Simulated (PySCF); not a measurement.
Geometry relaxation, with input and output: SiSe (charge +1)

System: SiSe, charge +1, multiplicity 2.
Method: HF/3-21G, UHF (PySCF 2.14.0).

The atoms were displaced at random from an optimised geometry. The geometry is that of the parent species in another charge or spin state. Figures and captions count atoms from 1; the log counts them from 0 in places.

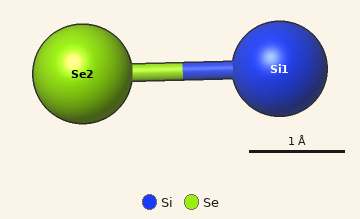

The input geometry (ball-and-stick view, seen at a tilt; atoms are numbered from 1 in the order of the input). Bond lengths as drawn: Se–Si 2.08 Å.

The input (calc.py):
```python
import numpy
from pyscf import gto, symm
from pyscf.hessian import thermo
from pyscf.geomopt.geometric_solver import kernel as optimise

mol = gto.M(
    atom='geometry.xyz',
    max_memory=1860,
    basis='3-21g',
    charge=1,
    spin=1,
    verbose=3,
)

hf = mol.UHF()
hf.conv_tol = 1e-10
hf = hf.newton()
converged, mol_eq = optimise(hf, maxsteps=80)
print('converged:', converged)
print(mol_eq.tostring())

hf.reset(mol_eq)
mol = mol_eq
hf.kernel()
etot = hf.e_tot
print('Final energy', etot)
hess = hf.Hessian().kernel()
modes = thermo.harmonic_analysis(mol, hess)
print('frequencies (1/cm)', numpy.round(modes['freq_wavenumber'], 1))
symm.geom.TOLERANCE = 1e-3  # for the symmetry number
th = thermo.thermo(hf, modes['freq_au'], 298.15, 101325)
thermo.dump_thermo(mol, th)
```

File geometry.xyz:
```
2

Si     0.002260     0.000593     0.026238
Se     0.010840     0.022045     2.103843
```

Command:
```bash
OMP_NUM_THREADS=1 python calc.py
```

Log:
```
#|     Arguments passed to driver run_optimizer():      |#
customengine              <pyscf.geomopt.geometric_solver.PySCFEngine object>
maxiter                   80
----------------------------------------------------------
Custom engine selected.
Bonds will be generated from interatomic distances less than 1.20 times sum of covalent radii
6 internal coordinates being used (instead of 6 Cartesians)
Internal coordinate system (atoms numbered from 1):
Distance 1-2
Translation-X 1-2
Translation-Y 1-2
Translation-Z 1-2
Rotation-A 1-2
Rotation-B 1-2
Rotation-C 1-2
<class 'geometric.internal.Distance'> : 1
<class 'geometric.internal.TranslationX'> : 1
<class 'geometric.internal.TranslationY'> : 1
<class 'geometric.internal.TranslationZ'> : 1
<class 'geometric.internal.RotationA'> : 1
<class 'geometric.internal.RotationB'> : 1
<class 'geometric.internal.RotationC'> : 1
> ===== Optimization Info: ====
> Job type: Energy minimization
> Maximum number of optimization cycles: 80
> Initial / maximum trust radius (Angstrom): 0.100 / 0.300
> Convergence Criteria:
> Will converge when all 5 criteria are reached:
>  |Delta-E| < 1.00e-06
>  RMS-Grad  < 3.00e-04
>  Max-Grad  < 4.50e-04
>  RMS-Disp  < 1.20e-03
>  Max-Disp  < 1.80e-03
> === End Optimization Info ===

Geometry optimization cycle 1
Cartesian coordinates (Angstrom)
 Atom        New coordinates             dX        dY        dZ
  Si   0.002260   0.000593   0.026238    0.000000  0.000000  0.000000
  Se   0.010840   0.022045   2.103843    0.000000  0.000000  0.000000

WARN: Mole.unit (angstrom) is changed to Bohr

WARN: HOMO -0.282983295605673 >= LUMO -0.282983295605673

converged SCF energy = -2675.54628192818  <S^2> = 1.2345476  2S+1 = 2.4368403
--------------- SecondOrderUHF_Scanner gradients ---------------
         x                y                z
0 Si     0.0000798585     0.0001996648     0.0193373351
1 Se    -0.0000798585    -0.0001996648    -0.0193373351
----------------------------------------------
cycle 1: E = -2675.54628193  dE = -2675.55  norm(grad) = 0.0273488
Step    0 : Gradient = 1.934e-02/1.934e-02 (rms/max) Energy = -2675.5462819282
Hessian Eigenvalues: 5.00000e-02 5.00000e-02 5.00000e-02 ... 5.00000e-02 5.00000e-02 2.70190e-01

Geometry optimization cycle 2
Cartesian coordinates (Angstrom)
 Atom        New coordinates             dX        dY        dZ
  Si   0.002182   0.000397   0.007302   -0.000078 -0.000196 -0.018936
  Se   0.010918   0.022241   2.122779    0.000078  0.000196  0.018936
converged SCF energy = -2675.54709383641  <S^2> = 1.2806941  2S+1 = 2.4744245
--------------- SecondOrderUHF_Scanner gradients ---------------
         x                y                z
0 Si     0.0000158722     0.0000396843     0.0038433821
1 Se    -0.0000158722    -0.0000396843    -0.0038433821
----------------------------------------------
cycle 2: E = -2675.54709384  dE = -0.000811908  norm(grad) = 0.0054357
Step    1 : Displace = 1.894e-02/1.894e-02 (rms/max) Trust = 1.000e-01 (=) Grad = 3.844e-03/3.844e-03 (rms/max) E (change) = -2675.5470938364 (-8.119e-04) Quality = 1.173
Hessian Eigenvalues: 5.00000e-02 5.00000e-02 5.00000e-02 ... 5.00000e-02 5.00000e-02 2.16488e-01

Geometry optimization cycle 3
Cartesian coordinates (Angstrom)
 Atom        New coordinates             dX        dY        dZ
  Si   0.002162   0.000349   0.002604   -0.000019 -0.000049 -0.004697
  Se   0.010938   0.022289   2.127477    0.000019  0.000049  0.004697
converged SCF energy = -2675.54713170267  <S^2> = 1.2911039  2S+1 = 2.4828242
--------------- SecondOrderUHF_Scanner gradients ---------------
         x                y                z
0 Si     0.0000018524     0.0000046315     0.0004485586
1 Se    -0.0000018524    -0.0000046315    -0.0004485586
----------------------------------------------
cycle 3: E = -2675.5471317  dE = -3.78663e-05  norm(grad) = 0.000634397
Step    2 : Displace = 4.698e-03/4.698e-03 (rms/max) Trust = 1.414e-01 (+) Grad = 4.486e-04/4.486e-04 (rms/max) E (change) = -2675.5471317027 (-3.787e-05) Quality = 1.110
Hessian Eigenvalues: 5.00000e-02 5.00000e-02 5.00000e-02 ... 5.00000e-02 5.00000e-02 1.91222e-01

Geometry optimization cycle 4
Cartesian coordinates (Angstrom)
 Atom        New coordinates             dX        dY        dZ
  Si   0.002160   0.000343   0.001984   -0.000003 -0.000006 -0.000621
  Se   0.010940   0.022295   2.128097    0.000003  0.000006  0.000621
converged SCF energy = -2675.54713224261  <S^2> = 1.2924173  2S+1 = 2.4838819
--------------- SecondOrderUHF_Scanner gradients ---------------
         x                y                z
0 Si     0.0000000507     0.0000001267     0.0000122681
1 Se    -0.0000000507    -0.0000001267    -0.0000122681
----------------------------------------------
cycle 4: E = -2675.54713224  dE = -5.39941e-07  norm(grad) = 1.73507e-05
```

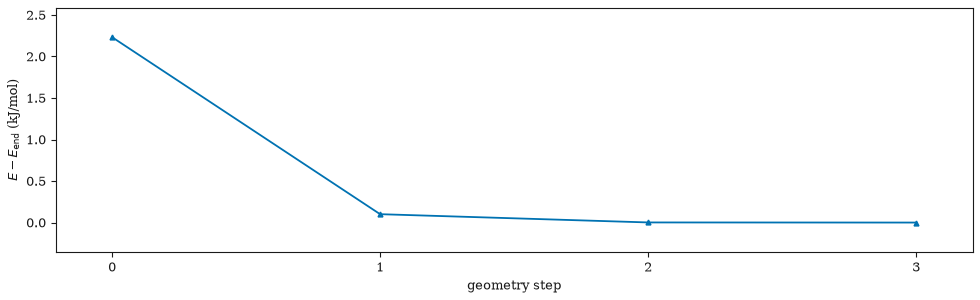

Progress of the relaxation, step by step (steps are counted from 0).

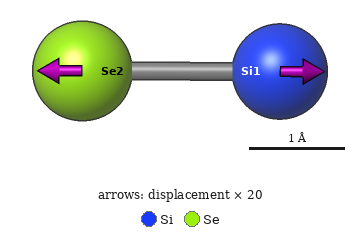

The starting structure with the displacements as pink arrows, magnified 20 times (ball-and-stick view, seen at a tilt). The two geometries are laid on each other by the best rigid fit. The largest moves after the best rigid fit, 0.024 Å, are those of Si1 and Se2. Largest moves by element: Si 0.024 Å, Se 0.024 Å. Among the contacts that change: Si1–Se2 2.078 → 2.126 Å. The energy falls by 2.23 kJ/mol in 3 geometry steps. The largest force component goes from 0.99 to 0.00063 eV/Å. (Atoms are counted from 1 in the order of the input.)

```
Step    3 : Displace = 6.207e-04/6.207e-04 (rms/max) Trust = 2.000e-01 (+) Grad = 1.227e-05/1.227e-05 (rms/max) E (change) = -2675.5471322426 (-5.399e-07) Quality = 1.026
Hessian Eigenvalues: 5.00000e-02 5.00000e-02 5.00000e-02 ... 5.00000e-02 5.00000e-02 1.91222e-01
Converged! =D

converged: True
Si          0.00215984        0.00034256        0.00198354
Se          0.01094016        0.02229544        2.12809746

WARN: HOMO -0.285479770808723 >= LUMO -0.285479770808723

converged SCF energy = -2675.54713224261  <S^2> = 1.2924077  2S+1 = 2.4838742
Final energy -2675.5471322426106
frequencies (1/cm) [486.2]
temperature 298.1500 [K]
pressure 101325.00 [Pa]
Rotational constants [GHz] inf 5.39584 5.39584
Symmetry number 1
Zero-point energy (ZPE) 0.00111 [Eh]   2908.147 [J/mol]
                           tot       elec      trans        rot        vib
Entropy [J/mol/K]       242.616      5.763    167.030     66.920      2.902
Cv [J/mol/K]             26.144      0.000     12.472      8.314      5.358
Cp [J/mol/K]             34.459      0.000     20.786      8.314      5.358
Internal energy [J/mol]                      3718.434   2478.956   3523.856
Internal energy [Eh]   -2675.54343  -2675.54713
Enthalpy [J/mol]                             6197.391   2478.956   3523.856
Enthalpy [Eh]          -2675.54249
Gibbs free energy [J/mol]                  -43602.729 -17473.367   2658.708
Gibbs free energy [Eh] -2675.57004
```

Trajectory as extended XYZ (Å, eV, eV/Å), 4 frames, from step=0 to step=3:
```
2
Properties=species:S:1:pos:R:3:forces:R:3 step=0 energy=-72805.32330
Si    0.0023    0.0006    0.0262   -0.0041  -0.0103  -0.9944
Se    0.0108    0.0220    2.1038    0.0041   0.0103   0.9944
2
Properties=species:S:1:pos:R:3:forces:R:3 step=1 energy=-72805.34539
Si    0.0022    0.0004    0.0073   -0.0008  -0.0020  -0.1976
Se    0.0109    0.0222    2.1228    0.0008   0.0020   0.1976
2
Properties=species:S:1:pos:R:3:forces:R:3 step=2 energy=-72805.34642
Si    0.0022    0.0003    0.0026   -0.0001  -0.0002  -0.0231
Se    0.0109    0.0223    2.1275    0.0001   0.0002   0.0231
2
Properties=species:S:1:pos:R:3:forces:R:3 step=3 energy=-72805.34643
Si    0.0022    0.0003    0.0020    0.0000   0.0000  -0.0006
Se    0.0109    0.0223    2.1281    0.0000   0.0000   0.0006
```

Results in brief:

```tsv
quantity	value
outcome	converged
total energy	−2675.547132 hartree
basis functions	35
⟨S²⟩	1.292
zero-point energy	0.001108 hartree
wavenumbers, lowest and highest	486 cm⁻¹
hardware	1 thread of Arm Neoverse V1, 24 GiB of memory available, shared host
wall time	5.7 s
peak memory	0.14 GiB
```

Notes:

Further notes kept with the run: dipole of an ion depends on the origin; spin contamination. ⟨S²⟩ is 1.29 against 0.75 for a pure state: the solution is spin-contaminated.
